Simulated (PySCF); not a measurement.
# C₂H₁₂BNOSi₂: runs on many settings

Aim: see how C₂H₁₂BNOSi₂ (`COBN([SiH3])[SiH2]C`) answers to the choice of functional, basis, grid and SCF options.

Programs: PySCF 2.14.0, with density-fitted response routines of our own. Each step states its level of theory. These are calculated values for one molecule in the gas phase, unless marked as measured. Atoms count from 0, in the outputs and in this text.

### Step 1. The molecule as given

19 atoms, charge 0, multiplicity 1; geometry from: GFN2-xTB.

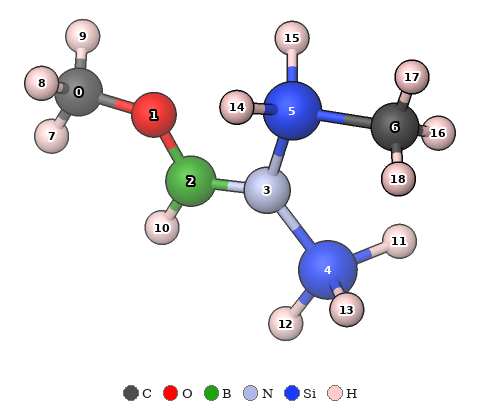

The starting geometry (carbon dark grey, oxygen red, boron green, nitrogen light blue, silicon blue, hydrogen pink), atoms numbered.

### Step 2. Shielding tensors: PW91/ANO-RCC-VDZP

What the job is given:

```
{"job": {"kind": "nmr", "xc": "PW91", "basis": "ANO-RCC-VDZP", "pop": false, "scf": {"damp": 0.2}}, "charge": 0, "multiplicity": 1}
C      3.145671    -0.882391    -0.514990
O      1.789846    -0.608811    -0.291465
B      1.264759     0.618423    -0.101472
N     -0.137392     0.629540     0.087430
Si    -1.065780     2.078427     0.335901
Si    -0.811740    -0.995347     0.021759
C     -2.687250    -0.900309     0.279032
H      3.750376     0.027971    -0.476346
H      3.497747    -1.581840     0.247875
H      3.258745    -1.347122    -1.498332
H      1.922006     1.596843    -0.094964
H     -2.029862     2.219086    -0.762556
H     -0.148872     3.218284     0.341036
H     -1.753749     1.980763     1.628133
H     -0.225670    -1.798877     1.100734
H     -0.545942    -1.568463    -1.302882
H     -3.170469    -0.272037    -0.461856
H     -3.116087    -1.893450     0.197248
H     -2.946141    -0.511441     1.258253
```

Method: GIAO PW91/ANO-RCC-VDZP NMR shielding, non-relativistic, gas phase.

Launch:

```
> OMP_NUM_THREADS=1 python probes_run.py task.json out
```

The driver reads the jobs from task.json and runs them one after another.

The program printed:

```text
damping 0.20 in the first 6 cycles
final grid: 144144 points
cycle   1  E = -816.8654350261  dE =  4.924e-01  |g| = 9.043e-01  |ddm| = 5.621e+00
cycle   2  E = -816.7100063741  dE =  1.554e-01  |g| = 1.253e+00  |ddm| = 2.160e+00
cycle   3  E = -816.4441140530  dE =  2.659e-01  |g| = 1.720e+00  |ddm| = 2.668e+00
cycle   4  E = -815.2059324042  dE =  1.238e+00  |g| = 2.844e+00  |ddm| = 4.969e+00
cycle   5  E = -814.3228929842  dE =  8.830e-01  |g| = 3.553e+00  |ddm| = 5.850e+00
cycle   6  E = -794.2688541485  dE =  2.005e+01  |g| = 6.605e+00  |ddm| = 2.269e+01
cycle   7  E = -694.7375261099  dE =  9.953e+01  |g| = 1.830e+01  |ddm| = 3.332e+01
cycle   8  E = -771.3487171777  dE = -7.661e+01  |g| = 1.021e+01  |ddm| = 2.311e+01
cycle   9  E = -811.3161999737  dE = -3.997e+01  |g| = 4.764e+00  |ddm| = 9.539e+00
cycle  10  E = -806.0193832215  dE =  5.297e+00  |g| = 4.500e+00  |ddm| = 8.090e+00
cycle  11  E = -816.2118903881  dE = -1.019e+01  |g| = 1.631e+00  |ddm| = 8.088e+00
cycle  12  E = -816.8011915407  dE = -5.893e-01  |g| = 1.060e+00  |ddm| = 2.634e+00
cycle  13  E = -816.9697938551  dE = -1.686e-01  |g| = 6.071e-01  |ddm| = 1.308e+00
cycle  14  E = -817.0349498896  dE = -6.516e-02  |g| = 2.296e-01  |ddm| = 7.756e-01
cycle  15  E = -817.0474869629  dE = -1.254e-02  |g| = 3.057e-02  |ddm| = 2.470e-01
cycle  16  E = -817.0477064753  dE = -2.195e-04  |g| = 1.118e-02  |ddm| = 4.292e-02
cycle  17  E = -817.0477398056  dE = -3.333e-05  |g| = 2.745e-03  |ddm| = 1.602e-02
cycle  18  E = -817.0477418775  dE = -2.072e-06  |g| = 8.701e-04  |ddm| = 4.148e-03
cycle  19  E = -817.0477420997  dE = -2.223e-07  |g| = 1.297e-04  |ddm| = 1.295e-03
cycle  20  E = -817.0477421044  dE = -4.668e-09  |g| = 3.797e-05  |ddm| = 1.964e-04
cycle  21  E = -817.0477421047  dE = -3.056e-10  |g| = 1.596e-05  |ddm| = 5.063e-05
converged SCF energy = -817.0477421047

GIAO shielding tensors (ppm)
atom      isotropic    diamagn.    paramagn.     s11        s22        s33       span
  0 C      128.316     235.912    -107.595     98.825    101.903    184.220     85.395
  1 O      187.612     391.445    -203.833     43.938    209.729    309.168    265.231
  2 B       70.918     204.686    -133.768     51.856     76.774     84.123     32.267
  3 N      183.201     306.169    -122.968     85.036    230.218    234.349    149.313
  4 Si     456.189     890.634    -434.445    413.401    435.426    519.741    106.340
  5 Si     426.710     891.750    -465.040    390.596    426.728    462.806     72.210
  6 C      190.806     237.971     -47.164    186.009    192.315    194.095      8.087
  7 H       27.622      28.433      -0.812     24.589     25.828     32.449      7.859
  8 H       27.582      28.591      -1.008     23.808     25.615     33.322      9.514
  9 H       27.589      28.624      -1.035     23.807     25.581     33.379      9.572
 10 H       26.883      34.704      -7.821     24.660     27.347     28.642      3.982
 11 H       26.627      31.522      -4.895     23.239     25.135     31.507      8.268
 12 H       26.660      31.232      -4.571     23.623     25.560     30.798      7.174
 13 H       26.647      31.540      -4.892     23.220     25.252     31.471      8.250
 14 H       26.446      33.063      -6.617     22.584     26.114     30.641      8.058
 15 H       26.444      33.118      -6.674     22.546     26.155     30.631      8.085
 16 H       31.285      29.886       1.398     27.188     29.763     36.902      9.715
 17 H       31.666      28.226       3.440     27.621     28.502     38.876     11.256
 18 H       31.289      29.809       1.480     27.333     29.533     37.000      9.667
```

It took 2.8 min on 1 thread of Arm Neoverse V1, shared host; peak memory 0.69 GiB.

Shifts follow as δ = σ(reference) − σ, with reference shieldings (ppm) from runs at the same level and on the same kind of geometry: 1H TMS 31.70, 13C TMS 185.5, 29Si TMS 375.6, 15N NH3 275.5, 17O H2O 331.3. The references are single molecules in the gas phase, so shifts against H2O, NH3, PH3, H3PO4 or CFCl3 are not on the usual liquid scales and can be off by tens of ppm. Atoms listed in one row are averaged.

```tsv
atoms	environment	σ (ppm)	δ (ppm)
C0	methyl carbon bonded to O	128.3	57.2
C6	methyl carbon bonded to Si	190.8	-5.3
H14, H15	hydrogen on a silicon bonded to C, N	26.45	5.26
H11, H12, H13	hydrogen on a silicon bonded to N	26.64	5.06
H10	hydrogen on a boron bonded to N, O	26.88	4.82
H7, H8, H9	hydrogen on a methyl carbon bonded to O	27.60	4.11
H16, H17, H18	hydrogen on a methyl carbon bonded to Si	31.41	0.29
O1	oxygen bonded to C, B	187.6	143.7
B2	boron bonded to N, O, H	70.9	–
N3	nitrogen bonded to B, 2 Si	183.2	92.3
Si5	silicon bonded to C, N, 2 H	426.7	-51.1
Si4	silicon bonded to N, 3 H	456.2	-80.6
```

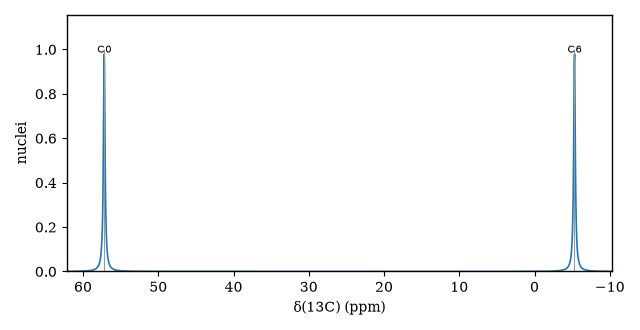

13C lines at the computed shifts, without couplings. Lines are broadened to a width of 0.25 ppm (Lorentzian).

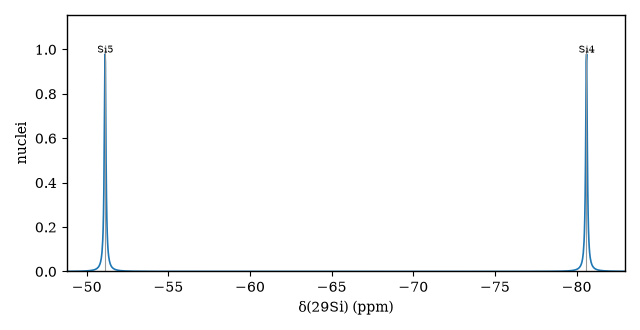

29Si lines at the computed shifts, without couplings. Lines are broadened to a width of 0.12 ppm (Lorentzian).

### Step 3. Indirect couplings: PBE0/ANO-RCC-VDZP

Settings changed since step 2:

```diff
@@ -1,2 +1,2 @@
-{"job": {"kind": "nmr", "xc": "PW91", "basis": "ANO-RCC-VDZP", "pop": false, "scf": {"damp": 0.2}}, "charge": 0, "multiplicity": 1}
+{"job": {"kind": "j", "xc": "PBE0", "basis": "ANO-RCC-VDZP", "scf": {"conv": 1e-08}}, "charge": 0, "multiplicity": 1}
 C      3.145671    -0.882391    -0.514990
```

With the program's defaults for keys left out, this is: PBE0/ANO-RCC-VDZP indirect spin-spin coupling, non-relativistic, gas phase.

The program printed:

```text
final grid: 144144 points
cycle   1  E = -816.5573203004  dE =  5.603e-01  |g| = 7.005e-01  |ddm| = 5.533e+00
cycle   2  E = -816.4375056853  dE =  1.198e-01  |g| = 1.038e+00  |ddm| = 1.608e+00
cycle   3  E = -816.6586334726  dE = -2.211e-01  |g| = 1.002e-01  |ddm| = 1.039e+00
cycle   4  E = -816.6604446846  dE = -1.811e-03  |g| = 4.060e-02  |ddm| = 1.143e-01
cycle   5  E = -816.6608116509  dE = -3.670e-04  |g| = 1.075e-02  |ddm| = 4.392e-02
cycle   6  E = -816.6608350359  dE = -2.338e-05  |g| = 3.851e-03  |ddm| = 1.328e-02
cycle   7  E = -816.6608382192  dE = -3.183e-06  |g| = 5.892e-04  |ddm| = 3.706e-03
cycle   8  E = -816.6608383111  dE = -9.189e-08  |g| = 1.284e-04  |ddm| = 7.815e-04
cycle   9  E = -816.6608383156  dE = -4.565e-09  |g| = 1.631e-05  |ddm| = 1.471e-04
converged SCF energy = -816.6608383156

Indirect spin-spin couplings (Hz)
  i      j    bonds     total        FC       PSO       DSO        SD
  0 C    1 O    1     -2.340    -1.348    -0.872    -0.120         -
  0 C    2 B    2     -8.180    -8.008    -0.095    -0.092     0.016
  0 C    3 N    3     -2.616    -2.663     0.036     0.028    -0.018
  0 C    4 Si   4     -0.266    -0.253    -0.048     0.043    -0.008
  0 C    5 Si   4     -0.206    -0.193    -0.056     0.038     0.004
  0 C    7 H    1    115.294   114.239     0.312     0.743         -
  0 C    8 H    1    118.502   117.454     0.328     0.719         -
  0 C    9 H    1    118.275   117.225     0.329     0.720         -
  0 C   10 H    3      5.591     5.597     0.018    -0.023         -
  1 O    2 B    1    -74.093   -79.259     5.474    -0.177    -0.131
  1 O    3 N    2      6.479     6.815    -0.545     0.016     0.193
  1 O    4 Si   3      8.441     8.432    -0.006    -0.024     0.039
  1 O    5 Si   3     11.559    10.855     0.476     0.036     0.192
  1 O    6 C    4     -1.819    -1.869     0.020     0.030         -
  1 O    7 H    2     -0.888    -0.284    -0.742     0.138         -
  1 O    8 H    2     -6.216    -5.536    -0.768     0.088         -
  1 O    9 H    2     -5.827    -5.141    -0.775     0.090         -
  1 O   10 H    2     -4.392    -5.222     0.737     0.093         -
  1 O   11 H    4     -0.654    -0.719    -0.050     0.115         -
  1 O   12 H    4      0.226     0.174    -0.030     0.082         -
  1 O   13 H    4     -0.681    -0.747    -0.051     0.117         -
  1 O   14 H    4     -3.658    -3.613     0.146    -0.191         -
  1 O   15 H    4     -3.671    -3.627     0.147    -0.191         -
  1 O   17 H    5      0.294     0.225    -0.031     0.101         -
  2 B    3 N    1    -67.683   -69.562     2.169    -0.166    -0.124
  2 B    4 Si   2     -0.999    -1.138     0.111     0.006     0.022
  2 B    5 Si   2      7.697     7.676    -0.015    -0.011     0.046
  2 B    6 C    3      1.864     1.876     0.056    -0.093     0.025
  2 B    7 H    3      7.272     7.406    -0.280     0.164    -0.018
  2 B    8 H    3      4.361     4.521     0.384    -0.548     0.003
  2 B    9 H    3      3.547     3.707     0.354    -0.516     0.001
  2 B   10 H    1    115.084   114.552    -1.247     1.423     0.356
  2 B   11 H    3      2.198     2.405     0.111    -0.312    -0.006
  2 B   12 H    3      5.702     5.707    -0.245     0.263    -0.023
  2 B   13 H    3      2.467     2.681     0.118    -0.326    -0.005
  2 B   14 H    3      0.001     0.104    -0.050    -0.034    -0.019
  2 B   15 H    3      0.006     0.109    -0.050    -0.034    -0.019
  2 B   16 H    4     -0.294    -0.186     0.177    -0.294     0.008
  2 B   18 H    4     -0.299    -0.186     0.178    -0.297     0.006
  3 N    4 Si   1     17.581    18.984    -1.857     0.054     0.400
  3 N    5 Si   1     11.643    12.783    -1.662     0.061     0.460
  3 N    6 C    2     -2.110    -2.104     0.036    -0.005    -0.036
  3 N    7 H    4      0.183     0.163    -0.051     0.067     0.003
  3 N   10 H    2     -8.766    -9.000     0.272    -0.017    -0.021
  3 N   11 H    2     -4.240    -4.298     0.011     0.033     0.012
  3 N   12 H    2     -3.523    -3.630     0.046     0.043     0.019
  3 N   13 H    2     -4.322    -4.380     0.014     0.032     0.012
  3 N   14 H    2     -3.239    -3.290     0.010     0.028     0.013
  3 N   15 H    2     -3.189    -3.241     0.010     0.028     0.013
  3 N   16 H    3      0.029     0.055     0.000    -0.033     0.006
  3 N   17 H    3     -3.271    -3.360    -0.047     0.139    -0.003
  3 N   18 H    3      0.134     0.155    -0.003    -0.024     0.005
  4 Si   5 Si   2     -5.028    -4.962     0.056    -0.012    -0.110
  4 Si   6 C    3     -3.693    -3.634    -0.033    -0.018    -0.009
  4 Si   8 H    5      0.160     0.105    -0.093     0.160    -0.011
  4 Si   9 H    5      0.163     0.108    -0.090     0.155    -0.010
  4 Si  10 H    3     -4.607    -4.747     0.130    -0.032     0.043
  4 Si  11 H    1   -304.759  -305.038     0.944    -0.267    -0.398
  4 Si  12 H    1   -303.154  -303.451     0.940    -0.254    -0.388
  4 Si  13 H    1   -306.097  -306.380     0.954    -0.268    -0.403
  4 Si  14 H    3     -1.942    -2.092    -0.048     0.210    -0.012
  4 Si  15 H    3     -1.816    -1.965    -0.048     0.207    -0.011
  4 Si  17 H    4     -0.853    -0.940    -0.139     0.200     0.026
  5 Si   6 C    1    -66.047   -66.524     1.758    -0.089    -1.191
  5 Si   7 H    5      0.295     0.257    -0.172     0.193     0.017
  5 Si  10 H    3     -4.831    -4.887    -0.185     0.256    -0.015
  5 Si  11 H    3      0.064    -0.091     0.101     0.027     0.028
  5 Si  12 H    3    -10.190   -10.348    -0.081     0.288    -0.049
  5 Si  13 H    3     -0.004    -0.160     0.105     0.023     0.029
  5 Si  14 H    1   -324.291  -324.416     0.915    -0.383    -0.408
  5 Si  15 H    1   -323.985  -324.107     0.911    -0.383    -0.406
  5 Si  16 H    2     10.809    10.545     0.338     0.076    -0.150
  5 Si  17 H    2      7.152     7.056     0.193     0.074    -0.170
  5 Si  18 H    2     10.902    10.627     0.345     0.077    -0.148
  6 C   11 H    4      1.091     0.968    -0.033     0.156         -
  6 C   12 H    4      0.837     1.045     0.103    -0.311         -
  6 C   13 H    4      1.098     0.962    -0.034     0.170         -
  6 C   14 H    2      9.423     9.661    -0.063    -0.176         -
  6 C   15 H    2      9.440     9.678    -0.063    -0.174         -
  6 C   16 H    1    102.714   100.372     1.639     0.704         -
  6 C   17 H    1     93.371    90.991     1.717     0.663         -
  6 C   18 H    1    102.423   100.086     1.638     0.699         -
  7 H    8 H    2    -16.932   -16.454     2.117    -2.596         -
  7 H    9 H    2    -16.953   -16.479     2.111    -2.585         -
  7 H   10 H    4     -0.184    -0.727    -1.038     1.581         -
  7 H   11 H    6     -0.287    -0.011     0.349    -0.625         -
  7 H   13 H    6     -0.293    -0.011     0.351    -0.633         -
  7 H   16 H    7     -0.272    -0.003     0.465    -0.735         -
  7 H   17 H    7     -0.297    -0.007     0.512    -0.801         -
  7 H   18 H    7     -0.270    -0.002     0.463    -0.731         -
  8 H    9 H    2    -17.513   -17.055     2.153    -2.611         -
  8 H   10 H    4     -0.708    -0.466     0.917    -1.159         -
  8 H   11 H    6     -0.312     0.027     0.524    -0.863         -
  8 H   12 H    6     -0.154    -0.004     0.449    -0.599         -
  8 H   14 H    6      0.206    -0.081    -0.175     0.462         -
  8 H   16 H    7     -0.279     0.012     0.465    -0.756         -
  8 H   17 H    7     -0.218    -0.003     0.294    -0.509         -
  8 H   18 H    7     -0.217     0.009     0.328    -0.554         -
  9 H   10 H    4     -0.685    -0.466     0.857    -1.076         -
  9 H   13 H    6     -0.317     0.030     0.520    -0.867         -
  9 H   15 H    6      0.204    -0.088    -0.180     0.472         -
  9 H   16 H    7     -0.216     0.009     0.329    -0.555         -
  9 H   17 H    7     -0.218    -0.003     0.293    -0.508         -
  9 H   18 H    7     -0.277     0.014     0.465    -0.756         -
 10 H   11 H    4     -0.772    -0.209     0.333    -0.896         -
 10 H   12 H    4      0.218    -0.568    -0.780     1.566         -
 10 H   13 H    4     -0.769    -0.182     0.348    -0.935         -
 10 H   14 H    4     -0.743    -0.386     0.705    -1.063         -
 10 H   15 H    4     -0.746    -0.388     0.707    -1.065         -
 10 H   16 H    5     -0.244     0.104     0.510    -0.858         -
 10 H   17 H    5      0.268     0.716     0.692    -1.140         -
 10 H   18 H    5     -0.277     0.072     0.517    -0.866         -
 11 H   12 H    2      2.821     4.276     0.508    -1.964         -
 11 H   13 H    2      8.684    10.173     0.501    -1.990         -
 11 H   14 H    4     -0.929    -0.042     0.527    -1.414         -
 11 H   16 H    5      0.915     0.029    -1.033     1.920         -
 11 H   17 H    5      0.258     0.341     0.610    -0.693         -
 11 H   18 H    5      0.174     0.012    -0.018     0.179         -
 12 H   13 H    2      2.655     4.125     0.510    -1.980         -
 12 H   14 H    4     -0.339     0.325     0.510    -1.175         -
 12 H   15 H    4     -0.314     0.358     0.514    -1.185         -
 12 H   16 H    5     -0.666     0.160     0.280    -1.105         -
 12 H   17 H    5     -0.313     0.373     0.662    -1.348         -
 12 H   18 H    5     -0.669     0.124     0.296    -1.089         -
 13 H   15 H    4     -0.963    -0.083     0.522    -1.401         -
 13 H   16 H    5      0.325     0.075    -0.128     0.378         -
 13 H   17 H    5      0.339     0.426     0.640    -0.727         -
 13 H   18 H    5      0.956     0.085    -0.978     1.849         -
 14 H   15 H    2      8.712    10.229     0.325    -1.842         -
 14 H   16 H    3      9.656    10.849     1.026    -2.220         -
 14 H   17 H    3     -0.264    -0.105     0.195    -0.354         -
 14 H   18 H    3      0.849     0.919     0.107    -0.177         -
 15 H   16 H    3      0.334     0.454     0.151    -0.271         -
 15 H   17 H    3      0.190     0.287     0.144    -0.241         -
 15 H   18 H    3      9.749    10.943     1.027    -2.222         -
 16 H   17 H    2    -20.902   -21.003     2.531    -2.431         -
 16 H   18 H    2    -19.933   -20.110     2.474    -2.297         -
 17 H   18 H    2    -20.869   -20.964     2.534    -2.439         -
```

Run time: 1.7 min. Hardware: 1 thread of Arm Neoverse V1, shared host; peak memory 0.86 GiB.

The basis is not made for couplings: without tight functions at the nuclei these values are rough.

A choice of the couplings up to four bonds, sorted by the number of bonds, with means over like pairs; isotopes 11B, 13C, 1H, 15N, 17O, 29Si:

```tsv
pair	bonds	J (Hz)	Fermi contact (Hz)	dihedral (°)
Si5–H14	1	-324.1	-324.3	–
Si4–H11	1	-304.7	-305.0	–
C0–H7	1	117.4	116.3	–
B2–H10	1	115.1	114.6	–
C6–H16	1	99.5	97.1	–
O1–B2	1	-74.1	-79.3	–
B2–N3	1	-67.7	-69.6	–
Si5–C6	1	-66.0	-66.5	–
N3–Si4	1	17.6	19.0	–
H16–H17	2	-20.6	-20.7	–
H7–H8	2	-17.1	-16.7	–
Si5–H16	2	9.6	9.4	–
C6–H14	2	9.4	9.7	–
N3–H10	2	-8.8	-9.0	–
H14–H15	2	8.7	10.2	–
C0–B2	2	-8.2	-8.0	–
B2–Si5	2	7.7	7.7	–
O1–N3	2	6.5	6.8	–
O1–Si5	3	11.6	10.9	0
O1–Si4	3	8.4	8.4	-179
C0–H10	3	5.6	5.6	-1
B2–H7	3	5.1	5.2	–
Si5–H10	3	-4.8	-4.9	-180
Si4–H10	3	-4.6	-4.7	1
Si4–C6	3	-3.7	-3.6	0
B2–H11	3	3.5	3.6	–
H14–H16	3	3.4	3.9	–
O1–H14	4	-3.7	-3.6	–
O1–C6	4	-1.8	-1.9	–
C6–H11	4	1.0	1.0	–
```

The spin-dipole term was solved for some atoms only; pairs without it lack that part.

The response was solved for the nuclei of B, C, H, N, Si alone, so couplings that need other nuclei can be missing.

Quadrupole couplings from the field gradients of the same density:

```tsv
atom	isotope	eQq/h (MHz)	η
O1	17O	-9.235	0.05
B2	11B	3.040	0.38
N3	14N	-1.408	0.46
```

Joined with the shifts from before (PW91/ANO-RCC-VDZP, unscaled), the couplings predict the line list below for 300 MHz. Couplings to quadrupolar nuclei are left out.

1H NMR δ 5.26 (q, J = 3.4 Hz, 2H), 5.06 (s, 3H), 4.82 (br, 1H), 4.11 (s, 3H), 0.29 (t, J = 3.4 Hz, 3H). The letters are first-order; like nuclei with unlike couplings give more lines.

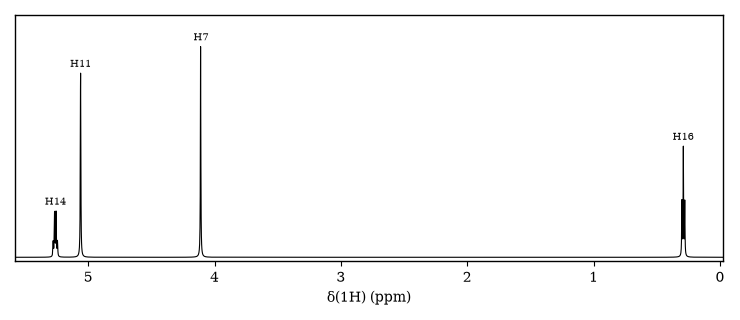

Simulated proton spectrum at 300 MHz, by exact diagonalisation of each spin system; lines 1.2 Hz wide, exchangeable protons uncoupled, protons on B, Al or Ga left out.

[end of part 1 of 3]
